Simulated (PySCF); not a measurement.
## Run report: C7H4ClN, NMR shielding calculation

- system: C7H4ClN, SMILES C=C1C=C(Cl)C=C1C#N
- method: GIAO B3LYP/pcSseg-1 NMR shielding, non-relativistic, IEF-PCM acetonitrile (PySCF 2.14.0)

The geometry comes from this level: GFN2-xTB. It belongs to a series of runs on one base structure; here: solvent acetonitrile; B3LYP/pcSseg-1; conv 1e-07; level_shift 0.3. Figures and captions count atoms from 1; the log counts them from 0 in places.

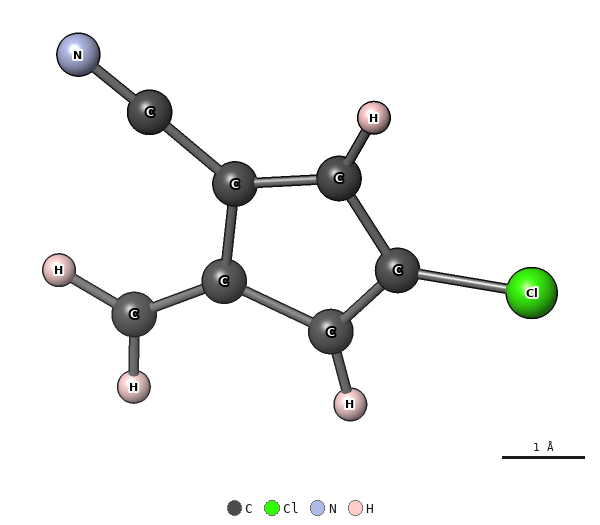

Fig. 1: The structure (ball-and-stick view, seen at a tilt).

Input
```
{"job": {"kind": "nmr", "xc": "B3LYP", "basis": "pcSseg-1", "solvent": "acetonitrile", "pop": false, "scf": {"conv": 1e-07, "level_shift": 0.3}}, "charge": 0, "multiplicity": 1}
C     -1.875479    -0.716399     0.193997
C     -0.574947    -0.418991     0.120860
C      0.556255    -1.285477     0.403248
C      1.686507    -0.571760     0.197901
Cl     3.295578    -1.108755     0.385151
C      1.356592     0.775125    -0.222052
C      0.004674     0.880739    -0.272058
C     -0.758473     1.997952    -0.627295
N     -1.405712     2.901591    -0.915309
H     -2.209022    -1.697036     0.490297
H     -2.632865     0.013356    -0.041009
H      0.473898    -2.307110     0.717140
H      2.078607     1.537251    -0.448599
```

The first line tells a small driver script what to run in PySCF; the rest is the geometry in Å.

Launch command:
```bash
OMP_NUM_THREADS=1 python <driver script> task.json out
```

What the program printed
```
final grid: 122688 points
cycle   1  E = -783.9010302999  dE =  1.656e+00  |g| = 6.292e-01  |ddm| = 3.961e+00
cycle   2  E = -783.9231564012  dE = -2.213e-02  |g| = 6.745e-01  |ddm| = 1.243e+00
cycle   3  E = -784.0034459954  dE = -8.029e-02  |g| = 2.031e-01  |ddm| = 3.376e-01
cycle   4  E = -784.0124792210  dE = -9.033e-03  |g| = 6.295e-02  |ddm| = 2.317e-01
cycle   5  E = -784.0134541122  dE = -9.749e-04  |g| = 8.378e-03  |ddm| = 8.202e-02
cycle   6  E = -784.0134858582  dE = -3.175e-05  |g| = 4.797e-03  |ddm| = 1.853e-02
cycle   7  E = -784.0134926963  dE = -6.838e-06  |g| = 1.976e-03  |ddm| = 6.939e-03
cycle   8  E = -784.0134940194  dE = -1.323e-06  |g| = 5.246e-04  |ddm| = 4.061e-03
cycle   9  E = -784.0134942521  dE = -2.327e-07  |g| = 2.682e-04  |ddm| = 1.858e-03
cycle  10  E = -784.0134943243  dE = -7.216e-08  |g| = 1.446e-04  |ddm| = 8.330e-04
level shift removed, Fock matrix diagonalised once more
converged SCF energy = -784.0134943243

GIAO shielding tensors (ppm)
atom      isotropic    diamagn.    paramagn.     s11        s22        s33       span
  0 C       37.441     251.808    -214.367    -58.631      7.387    163.567    222.198
  1 C       26.210     255.889    -229.679    -75.087     20.548    133.168    208.256
  2 C       46.216     246.235    -200.018    -47.736     52.329    134.056    181.793
  3 C       32.388     256.586    -224.198    -53.445     50.883     99.726    153.172
  4 Cl     741.635    1145.406    -403.771    540.264    724.722    959.919    419.655
  5 C       24.754     244.126    -219.372    -76.559     25.454    125.368    201.927
  6 C       72.284     256.871    -184.586    -15.731     91.918    140.666    156.397
  7 C       59.814     258.568    -198.755    -58.259    -50.136    287.837    346.096
  8 N      -38.675     345.434    -384.109   -201.565   -138.080    223.619    425.184
  9 H       24.845      28.395      -3.550     22.597     23.524     28.416      5.819
 10 H       24.802      29.894      -5.093     22.129     23.360     28.915      6.786
 11 H       24.963      31.158      -6.195     22.725     23.931     28.234      5.508
 12 H       24.413      30.300      -5.887     22.490     22.535     28.214      5.724
```

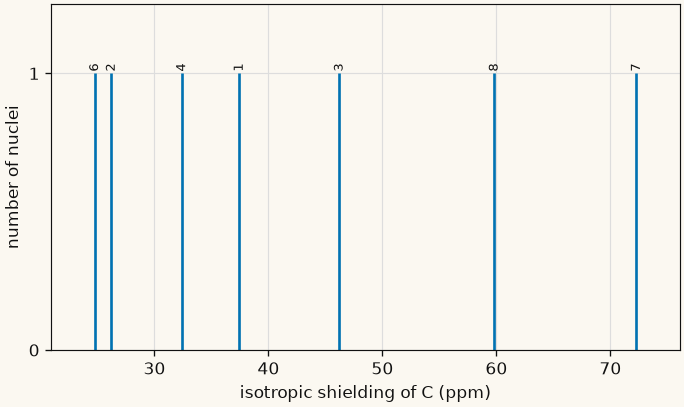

Fig. 2: Isotropic shieldings of the carbon nuclei in this fixed geometry, labelled by atom number; shielding grows to the right, so chemical shift grows to the left. The least shielded is C6 (24.8 ppm), the most shielded C7 (72.3 ppm).

Results in brief

| quantity | value |
| --- | --- |
| outcome | converged |
| total energy | −784.013494 hartree |
| HOMO | −6.77 eV |
| LUMO | −2.95 eV |
| dipole moment | 4.67 D |
| isotropic shielding, C | 24.8 to 72.3 ppm |
| isotropic shielding, Cl | 741.6 ppm |
| isotropic shielding, N | −38.7 ppm |
| isotropic shielding, H | 24.4 to 25.0 ppm |
| hardware | 1 CPU thread, shared host |
| wall time | 23 s |
| peak memory | 0.98 GiB |

Notes

Settings chosen away from the usual ones: solvent acetonitrile; B3LYP/pcSseg-1; conv 1e-07; level_shift 0.3.

Hardware: one thread of Arm Neoverse V2. The machine was shared with other jobs.
